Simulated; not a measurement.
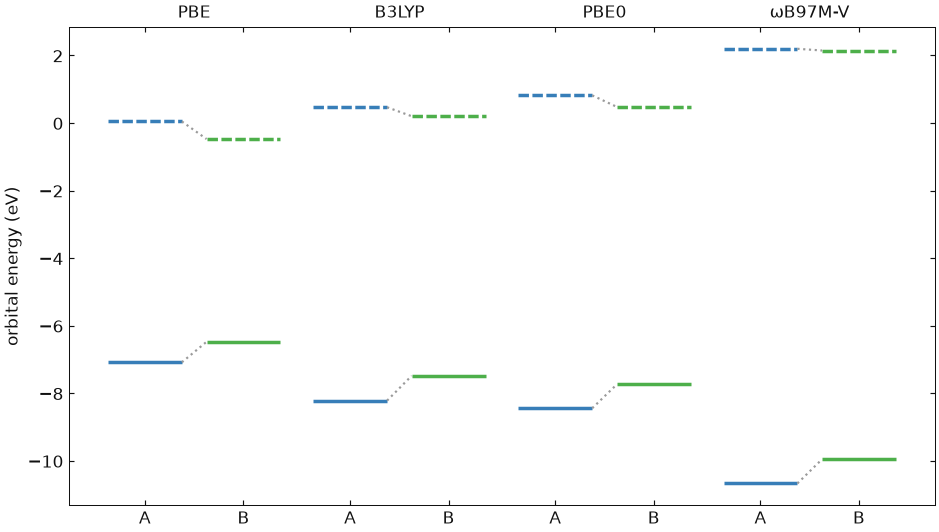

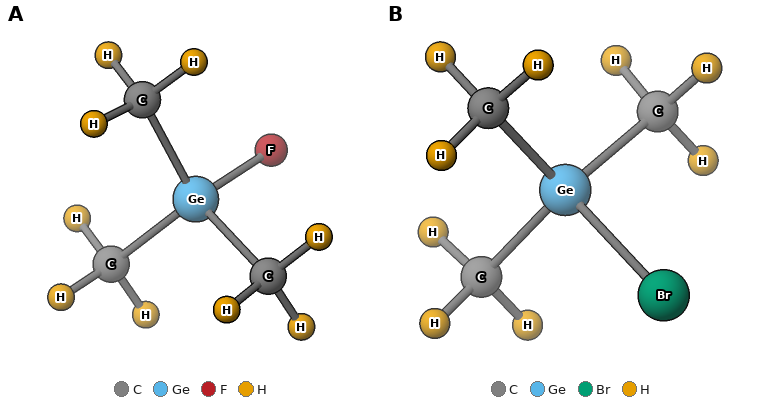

One change: A, C₃H₉FGe (SMILES [CH3][Ge]([CH3])([CH3])[F]), becomes B, C₃H₉BrGe (SMILES [CH3][Ge]([CH3])([CH3])[Br]). F on Ge is replaced by Br. HOMO (solid) and LUMO (dashed) computed in def2-TZVPP at PBE0-D4/def2-TZVP geometries, both minima by their frequencies, gas phase. Empty levels above zero depend strongly on the basis.

**What does the change do to HOMO and LUMO?**

PBE: the HOMO rises by 0.61 eV, the LUMO falls by 0.52 eV, and the separation goes from 7.13 to 6.00 eV. B3LYP: the HOMO rises by 0.74 eV, the LUMO falls by 0.27 eV, and the separation goes from 8.68 to 7.68 eV. PBE0: the HOMO rises by 0.71 eV, the LUMO falls by 0.34 eV, and the separation goes from 9.26 to 8.21 eV. ωB97M-V: the HOMO rises by 0.72 eV, the LUMO falls by 0.05 eV, and the separation goes from 12.87 to 12.10 eV.

**Do the functionals agree on the effect?**

They agree on the direction for both levels; the HOMO shift lies between 0.61 and 0.74 eV and the LUMO shift between −0.52 and −0.05 eV, while the separations themselves differ by up to 6.1 eV between functionals.
